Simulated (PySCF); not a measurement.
# C4H3NO2S: one change and its effect

System: C4H3NO2S, SMILES O=[N+]([O-])c1cccs1.
Method of the first run: GIAO WP04/pcSseg-1 NMR shielding, non-relativistic, IEF-PCM chloroform (PySCF 2.14.0).

The geometry comes from this level: PBE0-D3(BJ)/def2-SVP. Text and figures count atoms from 1; the logs count them from 0 in places.

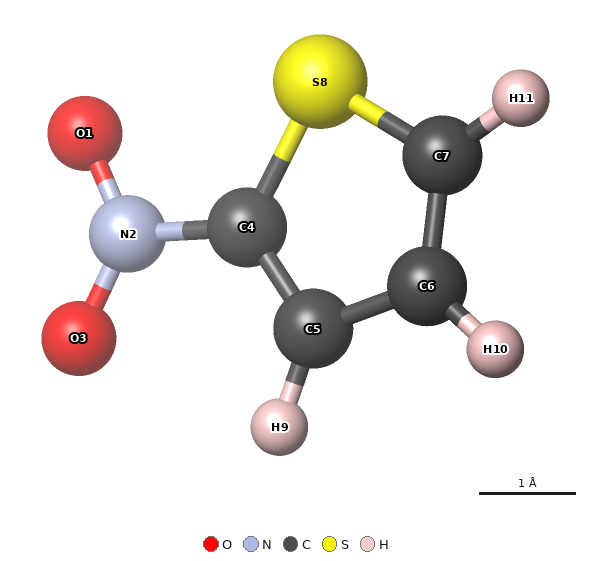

Fig. 1: The structure (ball-and-stick view, seen at a tilt; atoms are numbered from 1 in the order of the input).

### The input, the first run
```
{"job": {"kind": "nmr", "xc": "WP04", "basis": "pcSseg-1", "solvent": "chloroform", "pop": false}, "charge": 0, "multiplicity": 1}
O      2.430500     1.472700    -0.798050
N      2.008951     0.348766    -0.613439
O      2.636455    -0.678257    -0.746519
C      0.637608     0.233759    -0.202979
C     -0.035664    -0.927925     0.078101
C     -1.375120    -0.658876     0.449459
C     -1.662094     0.686563     0.431699
S     -0.322376     1.649391    -0.025158
H      0.435922    -1.907731     0.013260
H     -2.102885    -1.424631     0.718947
H     -2.611415     1.165703     0.670347
```

The first line tells a small driver script what to run in PySCF; the rest is the geometry in Å.

Launched with:
```bash
OMP_NUM_THREADS=1 python <driver script> task.json out
```

Hardware: 1 CPU thread, shared host.

### Output (the first run)
```
coarse grid: 11064 points
cycle   1  E = -768.5006497246  dE =  1.855e+00  |g| = 1.413e+00  |ddm| = 3.636e+00
cycle   2  E = -767.5239002795  dE =  9.767e-01  |g| = 2.750e+00  |ddm| = 2.608e+00
cycle   3  E = -768.8232375014  dE = -1.299e+00  |g| = 2.731e-01  |ddm| = 1.958e+00
cycle   4  E = -768.8287775560  dE = -5.540e-03  |g| = 2.311e-01  |ddm| = 3.949e-01
cycle   5  E = -768.8397499563  dE = -1.097e-02  |g| = 9.523e-02  |ddm| = 2.106e-01
cycle   6  E = -768.8412677748  dE = -1.518e-03  |g| = 3.620e-02  |ddm| = 7.820e-02
cycle   7  E = -768.8415269576  dE = -2.592e-04  |g| = 7.317e-03  |ddm| = 2.810e-02
cycle   8  E = -768.8415385028  dE = -1.155e-05  |g| = 2.610e-03  |ddm| = 7.435e-03
cycle   9  E = -768.8415400648  dE = -1.562e-06  |g| = 5.913e-04  |ddm| = 2.449e-03
final grid: 106104 points
cycle  10  E = -768.9409600355  dE = -2.999e-05  |g| = 1.040e-02  |ddm| = 3.712e-02
cycle  11  E = -768.9408947157  dE =  6.532e-05  |g| = 2.111e-02  |ddm| = 2.096e-02
cycle  12  E = -768.9409806591  dE = -8.594e-05  |g| = 8.972e-04  |ddm| = 1.460e-02
cycle  13  E = -768.9409807511  dE = -9.201e-08  |g| = 5.711e-04  |ddm| = 1.043e-03
cycle  14  E = -768.9409808334  dE = -8.233e-08  |g| = 1.892e-04  |ddm| = 6.182e-04
cycle  15  E = -768.9409808393  dE = -5.931e-09  |g| = 9.759e-05  |ddm| = 1.786e-04
cycle  16  E = -768.9409808411  dE = -1.714e-09  |g| = 3.417e-05  |ddm| = 8.616e-05
cycle  17  E = -768.9409808413  dE = -2.360e-10  |g| = 7.293e-06  |ddm| = 2.689e-05
converged SCF energy = -768.9409808413

GIAO shielding tensors (ppm)
atom      isotropic    diamagn.    paramagn.     s11        s22        s33       span
  0 O     -282.369     399.256    -681.624   -580.700   -397.038    130.632    711.333
  1 N     -137.113     312.960    -450.073   -268.422   -178.193     35.278    303.701
  2 O     -274.719     399.590    -674.309   -589.228   -402.006    167.076    756.303
  3 C        5.319     260.848    -255.529    -40.744      5.245     51.456     92.200
  4 C       35.530     253.151    -217.621    -37.109     -1.018    144.717    181.826
  5 C       39.158     253.182    -214.024    -40.377     20.620    137.231    177.608
  6 C       23.498     260.881    -237.384    -74.096     16.518    128.071    202.167
  7 S      225.736    1059.068    -833.332     80.682    219.588    376.939    296.257
  8 H       23.612      30.471      -6.859     21.059     23.862     25.914      4.855
  9 H       24.459      29.744      -5.284     21.569     24.747     27.061      5.492
 10 H       23.949      29.303      -5.354     21.416     24.040     26.390      4.974
```

The second run used a changed input.

### The two runs side by side

| quantity | the first run | the second run |
| --- | --- | --- |
| outcome | converged | converged |
| total energy (hartree) | −768.940981 | −757.326839 |
| HOMO (eV) | −8.88 | −9.53 |
| LUMO (eV) | −4.99 | −1.03 |
| dipole moment (D) | 6.29 | 5.84 |
| shielding of O1 (ppm) | −282.4 | −271.4 |
| shielding of O3 (ppm) | −274.7 | −264.2 |
| shielding of C4 (ppm) | 5.3 | 21.9 |
| shielding of C5 (ppm) | 35.5 | 47.0 |
| shielding of C6 (ppm) | 39.2 | 51.4 |
| shielding of C7 (ppm) | 23.5 | 38.0 |
| shielding of S8 (ppm) | 225.7 | 272.5 |
| SCF iterations | 17 | 16 |
| basis functions | 158 | 158 |
| wall time (shared host) | 17 s | 22 s |

What was changed in the input?

The change (lines with − go, lines with + come):
```diff
-"xc": "WP04"
+"xc": "wB97X-D"
```

The total energies belong to different methods, so their difference says nothing on which is more stable or more accurate. The HOMO goes from −8.88 to −9.53 eV. The LUMO goes from −4.99 to −1.03 eV. The dipole moment goes from 6.29 to 5.84 D. Of all shieldings, the largest change is that of S8, by +46.7 ppm. The functional changes from WP04 to wB97X-D. Exact exchange removes part of the self-interaction error of semilocal functionals, which pushes filled and empty levels apart. The SCF takes 16 iterations against 17.

### Output (the second run)
```
coarse grid: 11064 points
cycle   1  E = -756.9716324014  dE =  2.209e+00  |g| = 1.228e+00  |ddm| = 3.534e+00
cycle   2  E = -756.7330795754  dE =  2.386e-01  |g| = 1.801e+00  |ddm| = 1.689e+00
cycle   3  E = -757.2530666692  dE = -5.200e-01  |g| = 7.314e-02  |ddm| = 9.611e-01
cycle   4  E = -757.2539249491  dE = -8.583e-04  |g| = 4.947e-02  |ddm| = 1.109e-01
cycle   5  E = -757.2545534598  dE = -6.285e-04  |g| = 1.369e-02  |ddm| = 4.863e-02
cycle   6  E = -757.2546147252  dE = -6.127e-05  |g| = 5.818e-03  |ddm| = 1.988e-02
cycle   7  E = -757.2546240719  dE = -9.347e-06  |g| = 3.168e-03  |ddm| = 7.793e-03
cycle   8  E = -757.2546280580  dE = -3.986e-06  |g| = 9.074e-04  |ddm| = 5.125e-03
final grid: 106104 points
cycle   9  E = -757.3268336833  dE = -1.158e-04  |g| = 5.242e-03  |ddm| = 4.243e-02
cycle  10  E = -757.3268337967  dE = -1.134e-07  |g| = 5.720e-03  |ddm| = 7.965e-03
cycle  11  E = -757.3268392832  dE = -5.487e-06  |g| = 8.342e-04  |ddm| = 3.651e-03
cycle  12  E = -757.3268394020  dE = -1.189e-07  |g| = 3.980e-04  |ddm| = 1.032e-03
cycle  13  E = -757.3268394386  dE = -3.656e-08  |g| = 1.356e-04  |ddm| = 4.868e-04
cycle  14  E = -757.3268394433  dE = -4.650e-09  |g| = 5.517e-05  |ddm| = 1.629e-04
cycle  15  E = -757.3268394445  dE = -1.264e-09  |g| = 2.318e-05  |ddm| = 1.063e-04
cycle  16  E = -757.3268394449  dE = -3.370e-10  |g| = 1.051e-05  |ddm| = 4.972e-05
converged SCF energy = -757.3268394449

GIAO shielding tensors (ppm)
atom      isotropic    diamagn.    paramagn.     s11        s22        s33       span
  0 O     -271.395     397.941    -669.336   -567.030   -395.676    148.520    715.550
  1 N     -131.449     310.800    -442.249   -274.807   -175.785     56.245    331.052
  2 O     -264.213     398.141    -662.354   -578.218   -400.621    186.200    764.418
  3 C       21.914     260.287    -238.373    -29.245     32.043     62.945     92.190
  4 C       47.005     252.726    -205.721    -29.230     13.085    157.159    186.389
  5 C       51.410     253.016    -201.605    -30.482     34.401    150.313    180.795
  6 C       38.002     261.068    -223.066    -60.743     32.329    142.421    203.164
  7 S      272.475    1055.659    -783.184    129.487    268.933    419.004    289.516
  8 H       23.147      29.720      -6.573     20.357     23.394     25.691      5.334
  9 H       24.042      29.290      -5.248     20.851     24.188     27.088      6.237
 10 H       23.596      29.046      -5.450     20.764     23.920     26.105      5.341
```

Hardware used for the timed runs behind this: one thread of Arm Neoverse V1. The machines were shared with other jobs.
